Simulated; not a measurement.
## Molecular dynamics, with input and output: Si₂H₃O (part 1 of 5)

System: Si₂H₃O, multiplicity 2.
Method: UKS PBE0/def2-mTZVP.

It belongs to a series of runs on one base structure; here: dynamics from the highest image of the converged band. Figures and captions count atoms from 1; the log counts them from 0 in places.

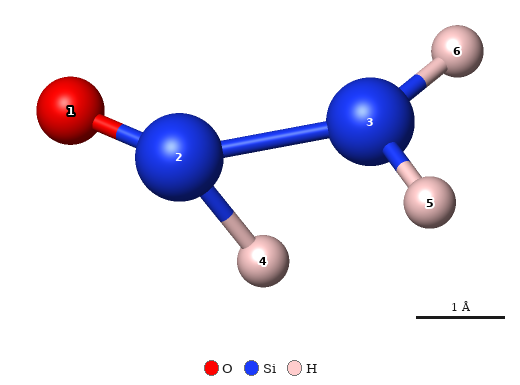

Fig. 1: The structure as given in the input (ball-and-stick view, seen at a tilt; atoms are numbered from 1 in the order of the input).

Input:
```yaml
crystal:
  periodic: [false, false, false]
  atoms:
    - { symbol: O, position_ang: [0.500619, -2.400811, 1.044148] }
    - { symbol: Si, position_ang: [0.607066, -1.200591, 0.089473] }
    - { symbol: Si, position_ang: [-0.060287, 0.928697, 0.10986] }
    - { symbol: H, position_ang: [-0.50602, -0.758019, -1.003624] }
    - { symbol: H, position_ang: [0.323949, 1.550678, -1.181023] }
    - { symbol: H, position_ang: [-0.865328, 1.880046, 0.941165] }
magnetization:
  spin_polarized: true
  initial_magnetization: 1
basis:
  gaussian: { orbitals: def2-mTZVP }
hamiltonian:
  xc: pbe0
md:
  timestep: 0.5
  n_steps: 200
  ensemble: nve
  temperature: 300.0
  initial_velocities: maxwell_boltzmann
  seed: 10463
```

Run on 2 threads of Intel Xeon (Granite Rapids), 12 GiB of memory available, shared host.

Run as:
```bash
dft run input.yaml --threads 2 --pin off --max-ram 3072MiB --backend cpu --events-out ev --progress --plain --runs-dir out
```

What the program printed:
```
Engine: dft, x86_64-unknown-linux-gnu
Functional definition: PBE0
  parameter a = 0.25
  parameter kappa = 0.804
  parameter beta = 0.06672455060314922
  exchange = (1 - a)*pbe_x(kappa = kappa, mu = beta*pi^2/3) + a*exact_x
  correlation = pbe_c(beta = beta)
769 factors; integrals over basis functions are off by at most 5.6e-4 eV
mean field evaluation 1: about -17832.1725 eV, gradient 4.6e1 eV
mean field evaluation 2: about -17671.7904 eV, gradient 1.4e2 eV
mean field evaluation 4: about -17839.3073 eV, gradient 1.1e1 eV
mean field evaluation 8: about -17840.2092 eV, gradient 8.5e-2 eV
mean field evaluation 16: about -17840.2296 eV, gradient 2.5e-4 eV
mean field -17840.22962812 eV, -655.6163462916 hartree, gradient 5.5e-5 eV, S^2 0.758784; 0 other end points of the search recorded, 0 dependent functions left out
the calculation of the forces begins
reference -17840.22965781 eV, -655.6163473824 hartree; 20, 19 occupied and 57, 58 virtual orbitals, 769 factors
md step     0: t =     0.00 fs  T =   300.0 K  F+E_penalty+E_count = -17840.22962812 eV  E_kin = 0.155112 eV  conserved = -17840.07451613 eV  (34 SCF iters)
these checks for a lower state are left out or cut short: starts, cluster_reference, orbital_swaps, neighbouring_geometries, increment
769 factors; integrals over basis functions are off by at most 5.6e-4 eV
mean field -17840.22836095 eV, -655.6162997239 hartree, gradient 1.4e-5 eV, S^2 0.758739; 0 other end points of the search recorded, 0 dependent functions left out
the calculation of the forces begins
reference -17840.22839062 eV, -655.6163008140 hartree; 20, 19 occupied and 57, 58 virtual orbitals, 769 factors
md step     1: t =     0.50 fs  T =   297.6 K  F+E_penalty+E_count = -17840.22836095 eV  E_kin = 0.153854 eV  conserved = -17840.07450714 eV  (33 SCF iters)
[... from here on the SCF iterations and repeated set-up lines of each step are left out, up to the last step ...]
md step     2: t =     1.00 fs  T =   290.6 K  F+E_penalty+E_count = -17840.22472887 eV  E_kin = 0.150250 eV  conserved = -17840.07447924 eV  (33 SCF iters)
md step     3: t =     1.50 fs  T =   279.9 K  F+E_penalty+E_count = -17840.21917641 eV  E_kin = 0.144740 eV  conserved = -17840.07443612 eV  (33 SCF iters)
md step     4: t =     2.00 fs  T =   266.9 K  F+E_penalty+E_count = -17840.21238717 eV  E_kin = 0.138003 eV  conserved = -17840.07438428 eV  (34 SCF iters)
md step     5: t =     2.50 fs  T =   253.1 K  F+E_penalty+E_count = -17840.20517929 eV  E_kin = 0.130847 eV  conserved = -17840.07433239 eV  (33 SCF iters)
md step     6: t =     3.00 fs  T =   240.0 K  F+E_penalty+E_count = -17840.19837093 eV  E_kin = 0.124082 eV  conserved = -17840.07428897 eV  (33 SCF iters)
md step     7: t =     3.50 fs  T =   229.0 K  F+E_penalty+E_count = -17840.19264621 eV  E_kin = 0.118386 eV  conserved = -17840.07426069 eV  (34 SCF iters)
md step     8: t =     4.00 fs  T =   220.9 K  F+E_penalty+E_count = -17840.18845194 eV  E_kin = 0.114201 eV  conserved = -17840.07425045 eV  (33 SCF iters)
md step     9: t =     4.50 fs  T =   216.0 K  F+E_penalty+E_count = -17840.18595206 eV  E_kin = 0.111695 eV  conserved = -17840.07425683 eV  (33 SCF iters)
md step    10: t =     5.00 fs  T =   214.2 K  F+E_penalty+E_count = -17840.18504929 eV  E_kin = 0.110775 eV  conserved = -17840.07427450 eV  (33 SCF iters)
md step    11: t =     5.50 fs  T =   215.0 K  F+E_penalty+E_count = -17840.18546558 eV  E_kin = 0.111169 eV  conserved = -17840.07429626 eV  (33 SCF iters)
md step    12: t =     6.00 fs  T =   217.7 K  F+E_penalty+E_count = -17840.18685531 eV  E_kin = 0.112541 eV  conserved = -17840.07431456 eV  (33 SCF iters)
md step    13: t =     6.50 fs  T =   221.6 K  F+E_penalty+E_count = -17840.18892256 eV  E_kin = 0.114599 eV  conserved = -17840.07432361 eV  (33 SCF iters)
md step    14: t =     7.00 fs  T =   226.7 K  F+E_penalty+E_count = -17840.19151420 eV  E_kin = 0.117194 eV  conserved = -17840.07432012 eV  (33 SCF iters)
md step    15: t =     7.50 fs  T =   232.8 K  F+E_penalty+E_count = -17840.19467408 eV  E_kin = 0.120371 eV  conserved = -17840.07430341 eV  (33 SCF iters)
md step    16: t =     8.00 fs  T =   240.6 K  F+E_penalty+E_count = -17840.19865517 eV  E_kin = 0.124380 eV  conserved = -17840.07427537 eV  (33 SCF iters)
md step    17: t =     8.50 fs  T =   250.8 K  F+E_penalty+E_count = -17840.20389446 eV  E_kin = 0.129655 eV  conserved = -17840.07423908 eV  (32 SCF iters)
md step    18: t =     9.00 fs  T =   264.5 K  F+E_penalty+E_count = -17840.21096374 eV  E_kin = 0.136765 eV  conserved = -17840.07419870 eV  (32 SCF iters)
md step    19: t =     9.50 fs  T =   283.0 K  F+E_penalty+E_count = -17840.22050621 eV  E_kin = 0.146348 eV  conserved = -17840.07415860 eV  (32 SCF iters)
md step    20: t =    10.00 fs  T =   307.6 K  F+E_penalty+E_count = -17840.23316969 eV  E_kin = 0.159047 eV  conserved = -17840.07412284 eV  (34 SCF iters)
md step    21: t =    10.50 fs  T =   339.3 K  F+E_penalty+E_count = -17840.24954340 eV  E_kin = 0.175448 eV  conserved = -17840.07409495 eV  (32 SCF iters)
md step    22: t =    11.00 fs  T =   379.1 K  F+E_penalty+E_count = -17840.27010263 eV  E_kin = 0.196025 eV  conserved = -17840.07407799 eV  (32 SCF iters)
md step    23: t =    11.50 fs  T =   427.6 K  F+E_penalty+E_count = -17840.29516330 eV  E_kin = 0.221089 eV  conserved = -17840.07407437 eV  (32 SCF iters)
md step    24: t =    12.00 fs  T =   485.0 K  F+E_penalty+E_count = -17840.32484814 eV  E_kin = 0.250762 eV  conserved = -17840.07408574 eV  (32 SCF iters)
md step    25: t =    12.50 fs  T =   551.1 K  F+E_penalty+E_count = -17840.35906529 eV  E_kin = 0.284952 eV  conserved = -17840.07411310 eV  (33 SCF iters)
md step    26: t =    13.00 fs  T =   625.4 K  F+E_penalty+E_count = -17840.39749940 eV  E_kin = 0.323343 eV  conserved = -17840.07415650 eV  (32 SCF iters)
md step    27: t =    13.50 fs  T =   706.7 K  F+E_penalty+E_count = -17840.43961624 eV  E_kin = 0.365401 eV  conserved = -17840.07421525 eV  (32 SCF iters)
md step    28: t =    14.00 fs  T =   793.7 K  F+E_penalty+E_count = -17840.48467964 eV  E_kin = 0.410392 eV  conserved = -17840.07428777 eV  (33 SCF iters)
md step    29: t =    14.50 fs  T =   884.7 K  F+E_penalty+E_count = -17840.53177993 eV  E_kin = 0.457408 eV  conserved = -17840.07437171 eV  (32 SCF iters)
md step    30: t =    15.00 fs  T =   977.5 K  F+E_penalty+E_count = -17840.57987173 eV  E_kin = 0.505408 eV  conserved = -17840.07446410 eV  (38 SCF iters)
md step    31: t =    15.50 fs  T =  1070.0 K  F+E_penalty+E_count = -17840.62781865 eV  E_kin = 0.553258 eV  conserved = -17840.07456112 eV  (37 SCF iters)
md step    32: t =    16.00 fs  T =  1160.0 K  F+E_penalty+E_count = -17840.67444355 eV  E_kin = 0.599785 eV  conserved = -17840.07465860 eV  (37 SCF iters)
md step    33: t =    16.50 fs  T =  1245.2 K  F+E_penalty+E_count = -17840.71858180 eV  E_kin = 0.643830 eV  conserved = -17840.07475156 eV  (38 SCF iters)
md step    34: t =    17.00 fs  T =  1323.5 K  F+E_penalty+E_count = -17840.75914092 eV  E_kin = 0.684307 eV  conserved = -17840.07483424 eV  (37 SCF iters)
md step    35: t =    17.50 fs  T =  1393.1 K  F+E_penalty+E_count = -17840.79516714 eV  E_kin = 0.720266 eV  conserved = -17840.07490090 eV  (37 SCF iters)
md step    36: t =    18.00 fs  T =  1452.4 K  F+E_penalty+E_count = -17840.82591204 eV  E_kin = 0.750965 eV  conserved = -17840.07494716 eV  (37 SCF iters)
md step    37: t =    18.50 fs  T =  1500.7 K  F+E_penalty+E_count = -17840.85088230 eV  E_kin = 0.775911 eV  conserved = -17840.07497167 eV  (38 SCF iters)
md step    38: t =    19.00 fs  T =  1537.3 K  F+E_penalty+E_count = -17840.86984878 eV  E_kin = 0.794870 eV  conserved = -17840.07497837 eV  (38 SCF iters)
md step    39: t =    19.50 fs  T =  1562.4 K  F+E_penalty+E_count = -17840.88279212 eV  E_kin = 0.807816 eV  conserved = -17840.07497620 eV  (38 SCF iters)
md step    40: t =    20.00 fs  T =  1575.9 K  F+E_penalty+E_count = -17840.88979192 eV  E_kin = 0.814817 eV  conserved = -17840.07497496 eV  (35 SCF iters)
md step    41: t =    20.50 fs  T =  1578.1 K  F+E_penalty+E_count = -17840.89090838 eV  E_kin = 0.815928 eV  conserved = -17840.07498033 eV  (36 SCF iters)
md step    42: t =    21.00 fs  T =  1568.8 K  F+E_penalty+E_count = -17840.88612537 eV  E_kin = 0.811136 eV  conserved = -17840.07498944 eV  (36 SCF iters)
md step    43: t =    21.50 fs  T =  1548.1 K  F+E_penalty+E_count = -17840.87540840 eV  E_kin = 0.800418 eV  conserved = -17840.07499089 eV  (36 SCF iters)
md step    44: t =    22.00 fs  T =  1516.1 K  F+E_penalty+E_count = -17840.85887575 eV  E_kin = 0.783907 eV  conserved = -17840.07496901 eV  (36 SCF iters)
md step    45: t =    22.50 fs  T =  1474.0 K  F+E_penalty+E_count = -17840.83702097 eV  E_kin = 0.762110 eV  conserved = -17840.07491095 eV  (37 SCF iters)
md step    46: t =    23.00 fs  T =  1423.6 K  F+E_penalty+E_count = -17840.81089104 eV  E_kin = 0.736079 eV  conserved = -17840.07481192 eV  (37 SCF iters)
md step    47: t =    23.50 fs  T =  1368.3 K  F+E_penalty+E_count = -17840.78214607 eV  E_kin = 0.707469 eV  conserved = -17840.07467734 eV  (38 SCF iters)
md step    48: t =    24.00 fs  T =  1312.2 K  F+E_penalty+E_count = -17840.75297696 eV  E_kin = 0.678457 eV  conserved = -17840.07451978 eV  (31 SCF iters)
md step    49: t =    24.50 fs  T =  1260.2 K  F+E_penalty+E_count = -17840.72591468 eV  E_kin = 0.651559 eV  conserved = -17840.07435568 eV  (32 SCF iters)
md step    50: t =    25.00 fs  T =  1217.3 K  F+E_penalty+E_count = -17840.70358572 eV  E_kin = 0.629385 eV  conserved = -17840.07420095 eV  (31 SCF iters)
md step    51: t =    25.50 fs  T =  1188.3 K  F+E_penalty+E_count = -17840.68847221 eV  E_kin = 0.614404 eV  conserved = -17840.07406864 eV  (31 SCF iters)
md step    52: t =    26.00 fs  T =  1177.4 K  F+E_penalty+E_count = -17840.68271410 eV  E_kin = 0.608746 eV  conserved = -17840.07396784 eV  (31 SCF iters)
md step    53: t =    26.50 fs  T =  1187.7 K  F+E_penalty+E_count = -17840.68797035 eV  E_kin = 0.614067 eV  conserved = -17840.07390381 eV  (31 SCF iters)
md step    54: t =    27.00 fs  T =  1221.3 K  F+E_penalty+E_count = -17840.70533846 eV  E_kin = 0.631460 eV  conserved = -17840.07387864 eV  (31 SCF iters)
md step    55: t =    27.50 fs  T =  1279.3 K  F+E_penalty+E_count = -17840.73532338 eV  E_kin = 0.661431 eV  conserved = -17840.07389216 eV  (31 SCF iters)
md step    56: t =    28.00 fs  T =  1361.4 K  F+E_penalty+E_count = -17840.77784342 eV  E_kin = 0.703901 eV  conserved = -17840.07394259 eV  (31 SCF iters)
md step    57: t =    28.50 fs  T =  1466.5 K  F+E_penalty+E_count = -17840.83226180 eV  E_kin = 0.758235 eV  conserved = -17840.07402724 eV  (30 SCF iters)
md step    58: t =    29.00 fs  T =  1592.3 K  F+E_penalty+E_count = -17840.89743230 eV  E_kin = 0.823289 eV  conserved = -17840.07414318 eV  (31 SCF iters)
md step    59: t =    29.50 fs  T =  1735.8 K  F+E_penalty+E_count = -17840.97174791 eV  E_kin = 0.897460 eV  conserved = -17840.07428803 eV  (31 SCF iters)
md step    60: t =    30.00 fs  T =  1892.9 K  F+E_penalty+E_count = -17841.05318092 eV  E_kin = 0.978720 eV  conserved = -17840.07446052 eV  (37 SCF iters)
md step    61: t =    30.50 fs  T =  2059.1 K  F+E_penalty+E_count = -17841.13930591 eV  E_kin = 1.064645 eV  conserved = -17840.07466047 eV  (33 SCF iters)
md step    62: t =    31.00 fs  T =  2228.9 K  F+E_penalty+E_count = -17841.22730532 eV  E_kin = 1.152417 eV  conserved = -17840.07488840 eV  (36 SCF iters)
md step    63: t =    31.50 fs  T =  2396.0 K  F+E_penalty+E_count = -17841.31396933 eV  E_kin = 1.238826 eV  conserved = -17840.07514287 eV  (36 SCF iters)
md step    64: t =    32.00 fs  T =  2553.6 K  F+E_penalty+E_count = -17841.39572637 eV  E_kin = 1.320310 eV  conserved = -17840.07541652 eV  (35 SCF iters)
md step    65: t =    32.50 fs  T =  2694.3 K  F+E_penalty+E_count = -17841.46876721 eV  E_kin = 1.393077 eV  conserved = -17840.07569035 eV  (35 SCF iters)
md step    66: t =    33.00 fs  T =  2811.0 K  F+E_penalty+E_count = -17841.52934225 eV  E_kin = 1.453412 eV  conserved = -17840.07592999 eV  (35 SCF iters)
md step    67: t =    33.50 fs  T =  2897.6 K  F+E_penalty+E_count = -17841.57428407 eV  E_kin = 1.498198 eV  conserved = -17840.07608602 eV  (35 SCF iters)
md step    68: t =    34.00 fs  T =  2950.7 K  F+E_penalty+E_count = -17841.60173158 eV  E_kin = 1.525626 eV  conserved = -17840.07610595 eV  (34 SCF iters)
md step    69: t =    34.50 fs  T =  2970.6 K  F+E_penalty+E_count = -17841.61188156 eV  E_kin = 1.535925 eV  conserved = -17840.07595617 eV  (35 SCF iters)
md step    70: t =    35.00 fs  T =  2962.6 K  F+E_penalty+E_count = -17841.60743203 eV  E_kin = 1.531782 eV  conserved = -17840.07565037 eV  (35 SCF iters)
md step    71: t =    35.50 fs  T =  2936.0 K  F+E_penalty+E_count = -17841.59331540 eV  E_kin = 1.518049 eV  conserved = -17840.07526649 eV  (35 SCF iters)
md step    72: t =    36.00 fs  T =  2902.2 K  F+E_penalty+E_count = -17841.57550196 eV  E_kin = 1.500570 eV  conserved = -17840.07493203 eV  (35 SCF iters)
md step    73: t =    36.50 fs  T =  2870.8 K  F+E_penalty+E_count = -17841.55911235 eV  E_kin = 1.484341 eV  conserved = -17840.07477169 eV  (35 SCF iters)
md step    74: t =    37.00 fs  T =  2846.5 K  F+E_penalty+E_count = -17841.54660292 eV  E_kin = 1.471760 eV  conserved = -17840.07484251 eV  (37 SCF iters)
md step    75: t =    37.50 fs  T =  2827.3 K  F+E_penalty+E_count = -17841.53694059 eV  E_kin = 1.461838 eV  conserved = -17840.07510300 eV  (36 SCF iters)
md step    76: t =    38.00 fs  T =  2805.9 K  F+E_penalty+E_count = -17841.52620359 eV  E_kin = 1.450765 eV  conserved = -17840.07543881 eV  (36 SCF iters)
md step    77: t =    38.50 fs  T =  2772.6 K  F+E_penalty+E_count = -17841.50924857 eV  E_kin = 1.433524 eV  conserved = -17840.07572428 eV  (37 SCF iters)
md step    78: t =    39.00 fs  T =  2718.7 K  F+E_penalty+E_count = -17841.48157383 eV  E_kin = 1.405698 eV  conserved = -17840.07587573 eV  (36 SCF iters)
md step    79: t =    39.50 fs  T =  2639.5 K  F+E_penalty+E_count = -17841.44059947 eV  E_kin = 1.364729 eV  conserved = -17840.07587067 eV  (36 SCF iters)
md step    80: t =    40.00 fs  T =  2534.3 K  F+E_penalty+E_count = -17841.38606412 eV  E_kin = 1.310330 eV  conserved = -17840.07573423 eV  (34 SCF iters)
md step    81: t =    40.50 fs  T =  2406.4 K  F+E_penalty+E_count = -17841.31970511 eV  E_kin = 1.244192 eV  conserved = -17840.07551333 eV  (37 SCF iters)
md step    82: t =    41.00 fs  T =  2261.6 K  F+E_penalty+E_count = -17841.24458917 eV  E_kin = 1.169334 eV  conserved = -17840.07525502 eV  (37 SCF iters)
md step    83: t =    41.50 fs  T =  2107.0 K  F+E_penalty+E_count = -17841.16441650 eV  E_kin = 1.089422 eV  conserved = -17840.07499449 eV  (36 SCF iters)
md step    84: t =    42.00 fs  T =  1950.0 K  F+E_penalty+E_count = -17841.08298119 eV  E_kin = 1.008228 eV  conserved = -17840.07475288 eV  (37 SCF iters)
md step    85: t =    42.50 fs  T =  1797.3 K  F+E_penalty+E_count = -17841.00383661 eV  E_kin = 0.929297 eV  conserved = -17840.07453927 eV  (33 SCF iters)
md step    86: t =    43.00 fs  T =  1655.2 K  F+E_penalty+E_count = -17840.93013945 eV  E_kin = 0.855784 eV  conserved = -17840.07435518 eV  (33 SCF iters)
md step    87: t =    43.50 fs  T =  1528.7 K  F+E_penalty+E_count = -17840.86460808 eV  E_kin = 0.790408 eV  conserved = -17840.07419964 eV  (33 SCF iters)
md step    88: t =    44.00 fs  T =  1422.4 K  F+E_penalty+E_count = -17840.80952380 eV  E_kin = 0.735451 eV  conserved = -17840.07407297 eV  (31 SCF iters)
md step    89: t =    44.50 fs  T =  1339.8 K  F+E_penalty+E_count = -17840.76671917 eV  E_kin = 0.692741 eV  conserved = -17840.07397840 eV  (32 SCF iters)
md step    90: t =    45.00 fs  T =  1283.5 K  F+E_penalty+E_count = -17840.73752291 eV  E_kin = 0.663600 eV  conserved = -17840.07392292 eV  (32 SCF iters)
md step    91: t =    45.50 fs  T =  1254.7 K  F+E_penalty+E_count = -17840.72265013 eV  E_kin = 0.648733 eV  conserved = -17840.07391666 eV  (32 SCF iters)
md step    92: t =    46.00 fs  T =  1253.4 K  F+E_penalty+E_count = -17840.72204934 eV  E_kin = 0.648079 eV  conserved = -17840.07397030 eV  (32 SCF iters)
md step    93: t =    46.50 fs  T =  1277.8 K  F+E_penalty+E_count = -17840.73474618 eV  E_kin = 0.660655 eV  conserved = -17840.07409082 eV  (32 SCF iters)
md step    94: t =    47.00 fs  T =  1323.8 K  F+E_penalty+E_count = -17840.75874866 eV  E_kin = 0.684472 eV  conserved = -17840.07427631 eV  (33 SCF iters)
md step    95: t =    47.50 fs  T =  1385.9 K  F+E_penalty+E_count = -17840.79109168 eV  E_kin = 0.716581 eV  conserved = -17840.07451086 eV  (33 SCF iters)
md step    96: t =    48.00 fs  T =  1457.0 K  F+E_penalty+E_count = -17840.82809644 eV  E_kin = 0.753335 eV  conserved = -17840.07476104 eV  (36 SCF iters)
md step    97: t =    48.50 fs  T =  1529.7 K  F+E_penalty+E_count = -17840.86589281 eV  E_kin = 0.790917 eV  conserved = -17840.07497580 eV  (37 SCF iters)
md step    98: t =    49.00 fs  T =  1597.7 K  F+E_penalty+E_count = -17840.90119065 eV  E_kin = 0.826095 eV  conserved = -17840.07509546 eV  (37 SCF iters)
md step    99: t =    49.50 fs  T =  1657.7 K  F+E_penalty+E_count = -17840.93216299 eV  E_kin = 0.857093 eV  conserved = -17840.07507009 eV  (38 SCF iters)
md step   100: t =    50.00 fs  T =  1710.3 K  F+E_penalty+E_count = -17840.95915825 eV  E_kin = 0.884271 eV  conserved = -17840.07488704 eV  (34 SCF iters)
md step   101: t =    50.50 fs  T =  1760.5 K  F+E_penalty+E_count = -17840.98484076 eV  E_kin = 0.910244 eV  conserved = -17840.07459678 eV  (37 SCF iters)
md step   102: t =    51.00 fs  T =  1816.3 K  F+E_penalty+E_count = -17841.01340993 eV  E_kin = 0.939095 eV  conserved = -17840.07431489 eV  (36 SCF iters)
md step   103: t =    51.50 fs  T =  1885.2 K  F+E_penalty+E_count = -17841.04890563 eV  E_kin = 0.974723 eV  conserved = -17840.07418254 eV  (37 SCF iters)
md step   104: t =    52.00 fs  T =  1970.6 K  F+E_penalty+E_count = -17841.09318071 eV  E_kin = 1.018882 eV  conserved = -17840.07429833 eV  (37 SCF iters)
md step   105: t =    52.50 fs  T =  2069.2 K  F+E_penalty+E_count = -17841.14451206 eV  E_kin = 1.069851 eV  conserved = -17840.07466060 eV  (36 SCF iters)
md step   106: t =    53.00 fs  T =  2171.0 K  F+E_penalty+E_count = -17841.19764376 eV  E_kin = 1.122478 eV  conserved = -17840.07516545 eV  (37 SCF iters)
md step   107: t =    53.50 fs  T =  2262.1 K  F+E_penalty+E_count = -17841.24528025 eV  E_kin = 1.169617 eV  conserved = -17840.07566278 eV  (36 SCF iters)
md step   108: t =    54.00 fs  T =  2329.1 K  F+E_penalty+E_count = -17841.28024660 eV  E_kin = 1.204221 eV  conserved = -17840.07602602 eV  (36 SCF iters)
md step   109: t =    54.50 fs  T =  2361.8 K  F+E_penalty+E_count = -17841.29732069 eV  E_kin = 1.221124 eV  conserved = -17840.07619628 eV  (36 SCF iters)
md step   110: t =    55.00 fs  T =  2355.6 K  F+E_penalty+E_count = -17841.29411423 eV  E_kin = 1.217933 eV  conserved = -17840.07618130 eV  (37 SCF iters)
md step   111: t =    55.50 fs  T =  2311.2 K  F+E_penalty+E_count = -17841.27098636 eV  E_kin = 1.194958 eV  conserved = -17840.07602859 eV  (36 SCF iters)
```

Timing: the PBE0/def2-mTZVP dynamics run behind this (6 atoms in its input) took 5 min of wall time on 2 threads of Intel Xeon 6975P-C (Granite Rapids). The machine was shared, and the program was a development build.
